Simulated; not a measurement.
# A thicker film of BaS (110) from two thinner ones

In a field along its normal an insulating film takes a dipole p. Written as a length, p/(ε₀AE), it should grow by 1 − 1/ε for each ångström added.

Set-up. Plane waves with PAW datasets (the program's set soft_2), r2SCAN; rocksalt films relaxed at a bulk in-plane lattice constant near the measured one, then held in weak fields of both signs with a dipole correction (A is the cell's area, E the outer field).

```
     run  distance between the outer atoms (Å)  p/(ε₀AE) (Å)
 5 units                                 8.884         9.584
 8 units                                15.702        14.851
12 units                                24.825             ?
```

**Question.** What value belongs in the row marked “?”, and how far can the other rows tell?

Two rows fix a line: slope = (14.851 − 9.584) / (15.702 − 8.884) = 0.7725, intercept 2.7212. That slope means ε = 1/(1 − 0.7725) = 4.40. At 24.825 it gives 0.7725 × 24.825 + 2.7212 = 21.899 Å, beyond the rows fitted. Rounding of the rows alone allows about ±0.003 Å there; two rows can't show whether the line holds.

The run itself gives 21.900 Å: a miss of +0.001 Å, or 0.0 % of the value. The length is met to within 1 %, though ε is more sensitive than the length: the two thickest films give ε = 4.40.

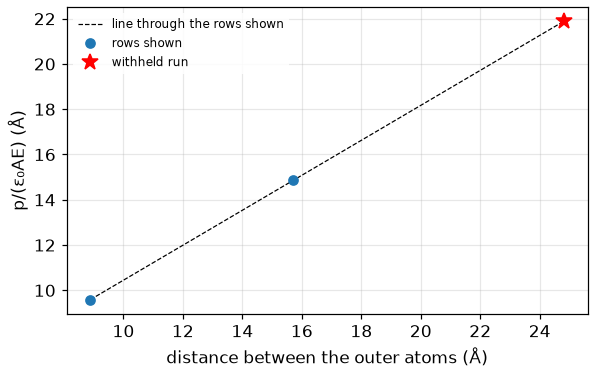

The fit and the withheld run.

**Limits.** This is the electronic response alone. A unit is one step of the cut along the normal (a plane, a pair of planes or a cell), and the layers relax along it, away from their bulk spacing where the functional's lattice constant differs from the one held.

Measured cost of this study's runs, whether or not they are used above (r2SCAN, BaS, k-mesh 6×4×1, cutoff 500 eV), all on 4 threads of Arm Neoverse V1, shared host:

| run | atoms | runs | wall time |
| --- | --- | --- | --- |
| relaxation of atoms | 10 | 3 | 2.5 to 2.7 min each |
| SCF | 10 | 3 | 42 to 44 s each |
| relaxation of atoms | 16 | 1 | 5.7 min |
| SCF | 16 | 3 | 97 s to 1.8 min each |
| relaxation of atoms | 24 | 3 | 9.8 to 13 min each |
| SCF and DOS | 24 | 1 | 3.4 min |
| SCF | 24 | 2 | 3.6 min each |

[Logs are printed without paths, hosts, clocks, repeated set-up lines and the standing remarks that a program may print on its own settings, such as how far it seeks lower states.]
